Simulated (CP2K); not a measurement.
# Core excitations of nitrogen trifluoride at the F K edge

Nitrogen trifluoride (NF₃) as a free molecule: its F 1s excitations, computed by linear-response time-dependent DFT in CP2K (PBE with 45 % exact exchange, aug-cc-pVTZ basis) at a relaxed geometry; the core level is corrected by the GW2X method. Each line is drawn as a Gaussian of 0.4 eV full width. The dashed line marks the ionisation threshold.

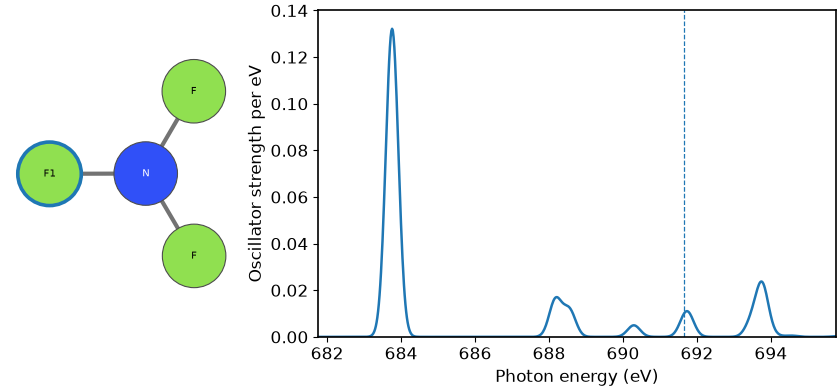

The first maximum lies at 683.8 eV, 7.9 eV below the threshold at 691.6 eV. F1 stands for three atoms with the same bonds; the curves are for one atom. Measured lines are widened by vibrations, which aren't included, and lines and thresholds may lie up to about 3 eV away. Above the threshold the continuum is cut into single lines by the finite basis, so their positions mean little.

The run (CP2K, core-level spectrum, PBEh(45%), all-electron, F3N, 4 atoms, basis aug-cc-pVTZ) took 21 s on 2 threads of Arm Neoverse V1, shared host.
